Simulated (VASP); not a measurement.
# WSe2 on 6 metals, part 2 of 3

How strongly do Au, Ag, Al, Pd, Pt and Os bind WSe2, and where do they put its Fermi level?

VASP 6.6.1, plane waves and PAW; the level of theory is named at each step.

So far: The structure; Relax the free sheet, PBE; Levels of the free sheet, PBE; Relax the metal slab, PBE.

## (5) Work function of the metal, PBE

Level: PBE with D3(BJ); plane waves and PAW (Al).

Input file INCAR:

```
SYSTEM = Al
PREC = Normal
ENCUT = 330
EDIFF = 1E-06
NELM = 120
ISMEAR = 1
SIGMA = 0.1
LREAL = Auto
ALGO = Fast
GGA = PE
IVDW = 12
NBANDS = 40
LASPH = .TRUE.
LORBIT = 11
LWAVE = .FALSE.
LCHARG = .FALSE.
KPAR = 4
IDIPOL = 3
LDIPOL = .TRUE.
DIPOL = 0.5 0.5 0.381
LVHAR = .TRUE.
LVACPOTAV = .TRUE.
NEDOS = 1500
```

Input file POSCAR:

```
Al
1.0
    4.9265704350      2.8443567670      0.0000000000
   -4.9265704350      2.8443567670      0.0000000000
    0.0000000000      0.0000000000     30.1292023110
Al
16
Selective dynamics
Direct
    0.0000000000      0.0000000000      0.2655231270  F F F
    0.0000000000      0.5000000000      0.2655231270  F F F
    0.5000000000      0.0000000000      0.2655231270  F F F
    0.5000000000      0.5000000000      0.2655231270  F F F
    0.1666666670      0.3333333330      0.3435549090  F F F
    0.1666666670      0.8333333330      0.3435549090  F F F
    0.6666666670      0.3333333330      0.3435549090  F F F
    0.6666666670      0.8333333330      0.3435549090  F F F
    0.3333333330      0.1666666670      0.4189536446  T T T
    0.3333333330      0.6666666670      0.4189536446  T T T
    0.8333333330      0.1666666670      0.4189536446  T T T
    0.8333333330      0.6666666670      0.4189536446  T T T
    0.0000000000      0.0000000000      0.4959033190  T T T
    0.0000000000      0.5000000000      0.4959033190  T T T
    0.5000000000      0.0000000000      0.4959033190  T T T
    0.5000000000      0.5000000000      0.4959033190  T T T
```

Input file KPOINTS:

```
Automatic mesh
0
Gamma
9 9 1
0 0 0
```

The projector-augmented-wave data sets are Al (PBE family, release 64).

On the command line:

```bash
$ mpirun -np 4 vasp_std
```

What it wrote:

```text
[... set-up lines as in an earlier step ...]
 entering main loop
       N       E                     dE             d eps       ncg     rms          rms(c)
DAV:   1     0.140415581962E+03    0.14042E+03   -0.11177E+04   960   0.588E+02
DAV:   2    -0.497380490601E+02   -0.19015E+03   -0.17932E+03  1352   0.133E+02
DAV:   3    -0.591813254021E+02   -0.94433E+01   -0.90922E+01  1192   0.295E+01
DAV:   4    -0.595578059009E+02   -0.37648E+00   -0.37587E+00  1584   0.701E+00
[...]
RMM:  22    -0.568999454353E+02   -0.83127E-05   -0.42609E-07   618   0.232E-03    0.134E-03
RMM:  23    -0.568999501194E+02   -0.46841E-05   -0.36411E-07   559   0.182E-03    0.102E-03
RMM:  24    -0.568999510636E+02   -0.94426E-06   -0.12339E-07   441   0.149E-03
 [... a notice as in an earlier step ...]

   1 F= -.61027840E+02 E0= -.61026397E+02  d E =-.432992E-02
```

It took 2.8 min on 4 MPI ranks of AMD EPYC 7R43, shared host; peak memory 1.4 GiB.

OUTCAR, selected parts (step 5):

```text
 Edisp (eV)   -4.12789

  Total      -6.74833    -6.74833    -1.18450     0.00000     0.00000    -0.00000
  in kB     -12.80443   -12.80443    -2.24751     0.00000     0.00000    -0.00000
  external pressure =       -9.29 kB  Pullay stress =        0.00 kB

 POSITION                                       TOTAL-FORCE (eV/Angst)
 -----------------------------------------------------------------------------------
      0.00000      0.00000      8.00000        -0.000000     -0.000000      0.095707
     -2.46329      1.42218      8.00000        -0.000000     -0.000000      0.095707
      2.46329      1.42218      8.00000        -0.000000     -0.000000      0.095707
      0.00000      2.84436      8.00000        -0.000000     -0.000000      0.095707
     -0.82110      1.42218     10.35104         0.000000      0.000000     -0.058933
     -3.28438      2.84436     10.35104        -0.000000     -0.000000     -0.058933
      1.64219      2.84436     10.35104         0.000000     -0.000000     -0.058933
     -0.82110      4.26654     10.35104        -0.000000      0.000000     -0.058933
      0.82110      1.42218     12.62274        -0.000000     -0.000000     -0.042853
     -1.64219      2.84436     12.62274         0.000000      0.000000     -0.042853
      3.28438      2.84436     12.62274         0.000000      0.000000     -0.042853
      0.82110      4.26654     12.62274         0.000000      0.000000     -0.042853
      0.00000      0.00000     14.94117        -0.000000     -0.000000      0.006079
     -2.46329      1.42218     14.94117        -0.000000     -0.000000      0.006079
      2.46329      1.42218     14.94117        -0.000000     -0.000000      0.006079
      0.00000      2.84436     14.94117        -0.000000     -0.000000      0.006079
 -----------------------------------------------------------------------------------
    total drift:                               -0.000001      0.000002     -0.060564

  FREE ENERGIE OF THE ION-ELECTRON SYSTEM (eV)
  ---------------------------------------------------
  free  energy   TOTEN  =       -61.0278404412 eV

  energy  without entropy=      -61.0235105168  energy(sigma->0) =      -61.02639713

[... 1 part as in an earlier step ...]

[... 2 further parts left out ...]
[key lines of the parts left out:]
E-fermi :  -0.2242
```

This run gave:

| Quantity | Value |
| --- | --- |
| energy(sigma→0) of the program | -61.0264 eV |
| work function, upper and lower side | 4.02, 4.02 eV |

VASP warns that it found no field-free region by its own threshold; the planar potential, read 60 % of the way from the top atom to the cell's edge, stands at 4.02 eV above the Fermi level.

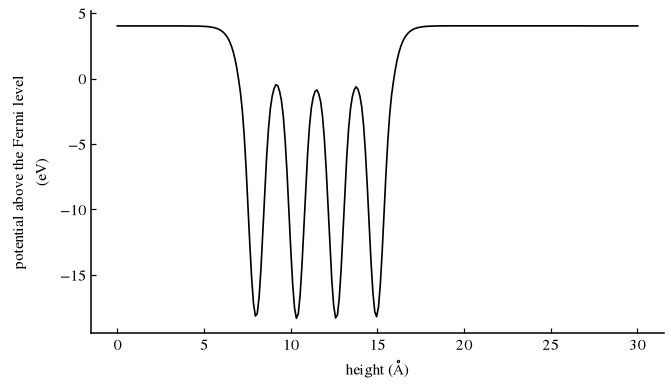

Planar average of the electrostatic potential.

## (6) Relax the contact, PBE

The sheet is set on the slab and relaxes with the two upper layers.

Level: PBE with D3(BJ), no spin polarisation; plane waves and PAW (Al, W_sv, Se).

System, named by how it was started: WSe2 on Al. The cell holds 25 atoms: 16 Al, 3 W and 6 Se. Its edges and angles: a = 5.689 Å, b = 5.689 Å, c = 30.129 Å, α = 90.0°, β = 90.0°, γ = 120.0°. It derives from WSe2. WSe2 on 4 layers of Al, the metal strained to the sheet. Vacuum lies along c.

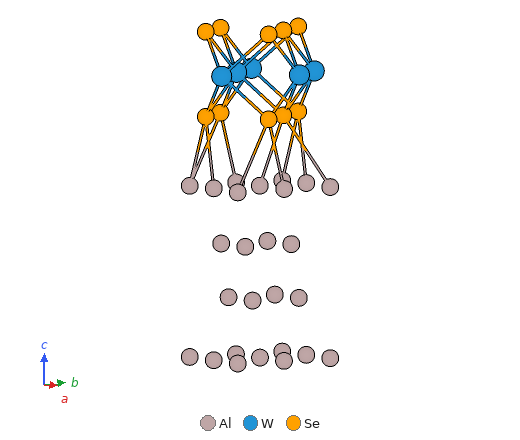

The cell at the end of this step (aluminium light grey, tungsten blue, selenium orange). Some periodic images of atoms are drawn too.

Input file INCAR:

```
SYSTEM = Al16W3Se6
PREC = Normal
ENCUT = 330
EDIFF = 1E-05
NELM = 120
ISMEAR = 1
SIGMA = 0.1
LREAL = Auto
ALGO = Fast
GGA = PE
IVDW = 12
NBANDS = 80
LASPH = .TRUE.
LORBIT = 11
LWAVE = .FALSE.
LCHARG = .FALSE.
KPAR = 4
IBRION = 2
NSW = 50
ISIF = 2
EDIFFG = -0.03
POTIM = 0.5
MAXMIX = 40
IDIPOL = 3
LDIPOL = .TRUE.
DIPOL = 0.5 0.5 0.475
```

Input file POSCAR:

```
Al16W3Se6
1.0
    4.9265704350      2.8443567670      0.0000000000
   -4.9265704350      2.8443567670      0.0000000000
    0.0000000000      0.0000000000     30.1292023110
Al W Se
16 3 6
Selective dynamics
Direct
    0.0000000000      0.0000000000      0.2655231270  F F F
    0.0000000000      0.5000000000      0.2655231270  F F F
    0.5000000000      0.0000000000      0.2655231270  F F F
    0.5000000000      0.5000000000      0.2655231270  F F F
    0.1666666670      0.3333333330      0.3435549090  F F F
    0.1666666670      0.8333333330      0.3435549090  F F F
    0.6666666670      0.3333333330      0.3435549090  F F F
    0.6666666670      0.8333333330      0.3435549090  F F F
    0.3333333330      0.1666666670      0.4189536450  T T T
    0.3333333330      0.6666666670      0.4189536450  T T T
    0.8333333330      0.1666666670      0.4189536450  T T T
    0.8333333330      0.6666666670      0.4189536450  T T T
    0.0000000000      0.0000000000      0.4959033190  T T T
    0.0000000000      0.5000000000      0.4959033190  T T T
    0.5000000000      0.0000000000      0.4959033190  T T T
    0.5000000000      0.5000000000      0.4959033190  T T T
    0.3333333330      0.3333333330      0.6415443510  T T T
    0.6666666670      0.0000000000      0.6415443510  T T T
    0.0000000000      0.6666666670      0.6415443510  T T T
    0.3333333330      0.0000000000      0.5855173740  T T T
    0.6666666670      0.6666666670      0.5855173740  T T T
    0.0000000000      0.3333333330      0.5855173740  T T T
    0.3333333330      0.0000000000      0.6975713280  T T T
    0.6666666670      0.6666666670      0.6975713280  T T T
    0.0000000000      0.3333333330      0.6975713280  T T T
```

Input file KPOINTS:

```
Automatic mesh
0
Gamma
6 6 1
0 0 0
```

The projector-augmented-wave data sets are Al, W_sv and Se (PBE family, release 64).

On the command line:

```bash
$ mpirun -np 4 vasp_std
```

What it wrote:

```text
[banner, memory and clock lines left out]
running    4 mpi-ranks, on    1 nodes
[...]
LDA part: xc-table for (Slater+PW92), standard interpolation
 POSCAR, INCAR and KPOINTS ok, starting setup
[...]
entering main loop
       N       E                     dE             d eps       ncg     rms          rms(c)
DAV:   1     0.600030470019E+03    0.60003E+03   -0.46204E+04  1512   0.902E+02
DAV:   2    -0.671237282574E+02   -0.66715E+03   -0.63880E+03  1576   0.227E+02
DAV:   3    -0.126234530873E+03   -0.59111E+02   -0.56408E+02  1632   0.622E+01
DAV:   4    -0.128782423259E+03   -0.25479E+01   -0.25290E+01  1640   0.134E+01
[...]
RMM:  33    -0.121601158889E+03   -0.14149E-04   -0.58994E-06   664   0.464E-03    0.129E-03
RMM:  34    -0.121601172728E+03   -0.13839E-04   -0.41925E-06   648   0.413E-03    0.169E-03
RMM:  35    -0.121601179694E+03   -0.69666E-05   -0.13731E-06   455   0.264E-03
   1 F= -.13002697E+03 E0= -.13002748E+03  d E =-.130027E+03
[... from here on, the cycles between the ionic steps are left out ...]
   2 F= -.13004234E+03 E0= -.13004306E+03  d E =-.153676E-01
   3 F= -.13004323E+03 E0= -.13004399E+03  d E =-.162564E-01
   4 F= -.13005457E+03 E0= -.13005556E+03  d E =-.113402E-01
   5 F= -.13007345E+03 E0= -.13007427E+03  d E =-.302243E-01
   6 F= -.13007491E+03 E0= -.13007529E+03  d E =-.316811E-01
   7 F= -.13008265E+03 E0= -.13008257E+03  d E =-.774657E-02
   8 F= -.13008931E+03 E0= -.13008828E+03  d E =-.144002E-01
   9 F= -.13009352E+03 E0= -.13009224E+03  d E =-.420783E-02
  10 F= -.13009357E+03 E0= -.13009226E+03  d E =-.425907E-02
  11 F= -.13009466E+03 E0= -.13009325E+03  d E =-.108928E-02
  12 F= -.13009466E+03 E0= -.13009325E+03  d E =-.109498E-02
  13 F= -.13009498E+03 E0= -.13009355E+03  d E =-.321406E-03
  14 F= -.13009499E+03 E0= -.13009355E+03  d E =-.324508E-03
[...]
reached required accuracy - stopping structural energy minimisation
```

Run time: 15 min. Hardware: 4 MPI ranks; peak memory 2 GiB; 59 min of CPU time.

From OUTCAR (step 6):

```text
 Edisp (eV)   -8.39916

 Edisp (eV)   -8.39927

  Total      -4.30249    -4.30249    -1.57121     0.00000     0.00000     0.00000
  in kB      -8.16364    -8.16364    -2.98125     0.00000     0.00000     0.00000
  external pressure =       -6.44 kB  Pullay stress =        0.00 kB

 POSITION                                       TOTAL-FORCE (eV/Angst)
 -----------------------------------------------------------------------------------
      0.00000      0.00000      8.00000        -0.000000      0.000000      0.230922
     -2.46329      1.42218      8.00000         0.013079     -0.013001      0.220342
      2.46329      1.42218      8.00000        -0.017798     -0.004826      0.220342
      0.00000      2.84436      8.00000         0.004720      0.017827      0.220342
     -0.82110      1.42218     10.35104        -0.016479     -0.008250     -0.251772
     -3.28438      2.84436     10.35104         0.001095      0.018396     -0.251772
      1.64219      2.84436     10.35104        -0.000000      0.000000     -0.266956
     -0.82110      4.26654     10.35104         0.015384     -0.010146     -0.251772
      0.82571      1.42376     12.57404        -0.002292      0.001844      0.010956
     -1.64219      2.84436     12.57002        -0.000000      0.000000      0.012759
      3.28070      2.84756     12.57404        -0.000452     -0.002907      0.010956
      0.82016      4.26175     12.57404         0.002743      0.001062      0.010956
      0.00000      0.00000     14.82140        -0.000000      0.000000     -0.001116
     -2.46875      1.42661     14.85150         0.005057     -0.012021     -0.013282
[...]
-----------------------------------------------------------------------------------
    total drift:                                0.000002     -0.000045     -0.015270

  FREE ENERGIE OF THE ION-ELECTRON SYSTEM (eV)
  ---------------------------------------------------
  free  energy   TOTEN  =      -130.0949860346 eV

  energy  without entropy=     -130.0906809286  energy(sigma->0) =     -130.09355100

[... 2 parts as in an earlier step ...]

[... 2 further parts left out ...]
[key lines of the parts left out:]
E-fermi :   2.2900
```

Read from the output:

| Property | Result |
| --- | --- |
| energy(sigma→0) of the program | -130.0936 eV |
| ionic steps | 14 |

## (7) Levels of the contact, PBE

The shift of the core potential in the sheet carries its free levels over.

Level: PBE with D3(BJ), no spin polarisation; plane waves and PAW (Al, W_sv, Se).

Input file INCAR:

```
SYSTEM = Al16W3Se6
PREC = Normal
ENCUT = 330
EDIFF = 1E-06
NELM = 120
ISMEAR = 1
SIGMA = 0.1
LREAL = .FALSE.
ALGO = Fast
GGA = PE
IVDW = 12
NBANDS = 80
LASPH = .TRUE.
LORBIT = 11
LWAVE = .FALSE.
LCHARG = .TRUE.
KPAR = 4
IDIPOL = 3
LDIPOL = .TRUE.
DIPOL = 0.5 0.5 0.474
LVHAR = .TRUE.
LVACPOTAV = .TRUE.
NEDOS = 1500
```

Input file POSCAR:

```
Al16W3Se6
1.0
    4.9265704350      2.8443567670      0.0000000000
   -4.9265704350      2.8443567670      0.0000000000
    0.0000000000      0.0000000000     30.1292023110
Al W Se
16 3 6
Selective dynamics
Direct
    0.0000000000      0.0000000000      0.2655231270  F F F
    0.0000000000      0.5000000000      0.2655231270  F F F
    0.5000000000      0.0000000000      0.2655231270  F F F
    0.5000000000      0.5000000000      0.2655231270  F F F
    0.1666666670      0.3333333330      0.3435549090  F F F
    0.1666666670      0.8333333330      0.3435549090  F F F
    0.6666666670      0.3333333330      0.3435549090  F F F
    0.6666666670      0.8333333330      0.3435549090  F F F
    0.3340801676      0.1664768025      0.4173372304  T T T
    0.3333333330      0.6666666670      0.4172039303  T T T
    0.8335231975      0.1676033661      0.4173372304  T T T
    0.8323966339      0.6659198324      0.4173372304  T T T
    0.0000000000      0.0000000000      0.4919280850  T T T
    0.0002238362      0.5013338998      0.4929272229  T T T
    0.5011100636      0.9997761638      0.4929272229  T T T
    0.4986661002      0.4988899364      0.4929272229  T T T
    0.3333638898      0.3334344247      0.6426830475  T T T
    0.6665655753      0.9999294651      0.6426830475  T T T
    0.0000705349      0.6666361102      0.6426830475  T T T
    0.3336648780      0.0001563813      0.5862552232  T T T
    0.6664915032      0.6663351220      0.5862552232  T T T
    0.9998436187      0.3335084968      0.5862552232  T T T
    0.3332495520      0.9999876671      0.6986677131  T T T
    0.6667381151      0.6667504480      0.6986677131  T T T
    0.0000123329      0.3332618849      0.6986677131  T T T
```

Input file KPOINTS:

```
Automatic mesh
0
Gamma
9 9 1
0 0 0
```

On the command line:

```bash
$ mpirun -np 4 vasp_std
```

What it wrote:

```text
[banner, memory and clock lines left out]
running    4 mpi-ranks, on    1 nodes
[...]
|                                                                             |
|               ----> ADVICE to this user running VASP <----                  |
|                                                                             |
|     You have a (more or less) 'large supercell' and for larger cells it     |
|     might be more efficient to use real-space projection operators.         |
|     Therefore, try LREAL= Auto in the INCAR file.                           |
|     Mind: For very accurate calculation, you might also keep the            |
|     reciprocal projection scheme (i.e. LREAL=.FALSE.).                      |
|                                                                             |

 LDA part: xc-table for (Slater+PW92), standard interpolation
 POSCAR, INCAR and KPOINTS ok, starting setup
[...]
entering main loop
       N       E                     dE             d eps       ncg     rms          rms(c)
DAV:   1     0.608325008670E+03    0.60833E+03   -0.45941E+04  2792   0.902E+02
DAV:   2    -0.651457833923E+02   -0.67347E+03   -0.64680E+03  2888   0.228E+02
DAV:   3    -0.126594321741E+03   -0.61449E+02   -0.58288E+02  3176   0.623E+01
DAV:   4    -0.129068500967E+03   -0.24742E+01   -0.24371E+01  2992   0.130E+01
[...]
RMM:  36    -0.121666504336E+03   -0.31168E-05   -0.63720E-07  1664   0.144E-03    0.181E-03
RMM:  37    -0.121666507684E+03   -0.33473E-05   -0.62583E-07  1892   0.154E-03    0.872E-04
RMM:  38    -0.121666508590E+03   -0.90642E-06   -0.32097E-07  1449   0.102E-03
 [... a notice as in an earlier step ...]

   1 F= -.13006578E+03 E0= -.13006670E+03  d E =0.275253E-02
```

Wall time 12 min (4 MPI ranks); peak memory 2.4 GiB; 46 min of CPU time.

Parts of OUTCAR (step 7):

```text
 Edisp (eV)   -8.39927

  Total      -3.94169    -3.94169    -1.79256    -0.00000    -0.00000     0.00000
  in kB      -7.47905    -7.47905    -3.40124    -0.00000    -0.00000     0.00000
  external pressure =       -6.12 kB  Pullay stress =        0.00 kB

 POSITION                                       TOTAL-FORCE (eV/Angst)
 -----------------------------------------------------------------------------------
      0.00000      0.00000      8.00000        -0.000000     -0.000000      0.221678
     -2.46329      1.42218      8.00000         0.035178     -0.013516      0.217060
      2.46329      1.42218      8.00000        -0.029294     -0.023707      0.217060
      0.00000      2.84436      8.00000        -0.005884      0.037223      0.217060
     -0.82110      1.42218     10.35104        -0.020904      0.001135     -0.250782
     -3.28438      2.84436     10.35104         0.011435      0.017536     -0.250782
      1.64219      2.84436     10.35104        -0.000000     -0.000000     -0.260458
     -0.82110      4.26654     10.35104         0.009469     -0.018671     -0.250782
      0.82571      1.42376     12.57404        -0.003293      0.000712      0.024621
     -1.64219      2.84436     12.57002        -0.000000     -0.000000      0.019717
      3.28070      2.84756     12.57404         0.001029     -0.003208      0.024621
      0.82016      4.26175     12.57404         0.002263      0.002495      0.024621
      0.00000      0.00000     14.82140        -0.000000     -0.000000      0.014471
     -2.46875      1.42661     14.85150        -0.004114     -0.018672     -0.013495
[...]
-----------------------------------------------------------------------------------
    total drift:                                0.000002     -0.000045     -0.000491

  FREE ENERGIE OF THE ION-ELECTRON SYSTEM (eV)
  ---------------------------------------------------
  free  energy   TOTEN  =      -130.0657823674 eV

  energy  without entropy=     -130.0685348972  energy(sigma->0) =     -130.06669988

[... 1 part as in an earlier step ...]

[... 2 further parts left out ...]
[key lines of the parts left out:]
E-fermi :   2.3173
```

Numbers from this step:

| Property | Result |
| --- | --- |
| energy(sigma→0) of the program | -130.0667 eV |
| work function, upper and lower side | 3.82, 3.76 eV |

VASP warns that it found no field-free region by its own threshold; the planar potential, read 60 % of the way from the top atom to the cell's edge, stands at 3.83 eV above the Fermi level.

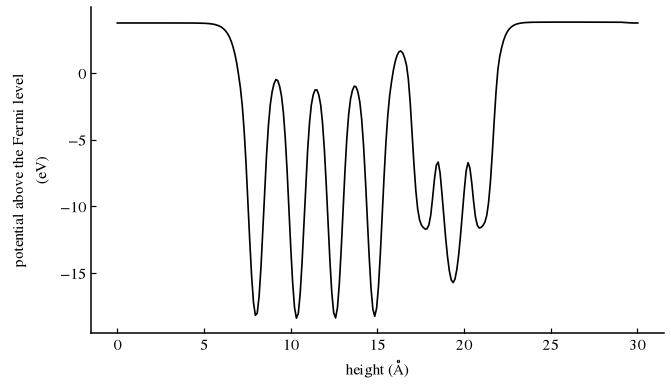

Planar average of the electrostatic potential. The step near the cell's edge is that of the dipole correction.

(Part 2 of 3 ends here.)

[Lines on the potential files, build, host, timing and source positions are cut from VASP's logs without a mark.]

[Logs are printed without paths, hosts, clocks, repeated set-up lines and the standing remarks that a program may print on its own settings, such as how far it seeks lower states.]

[Hosts, paths, dates, database ids (printed as entryN), source tags and the programs' standing remarks are cut or masked in the printed files.]

[In band tables of VASP the shares of atoms and orbitals are scaled to a sum of 1 inside the atoms' spheres.]
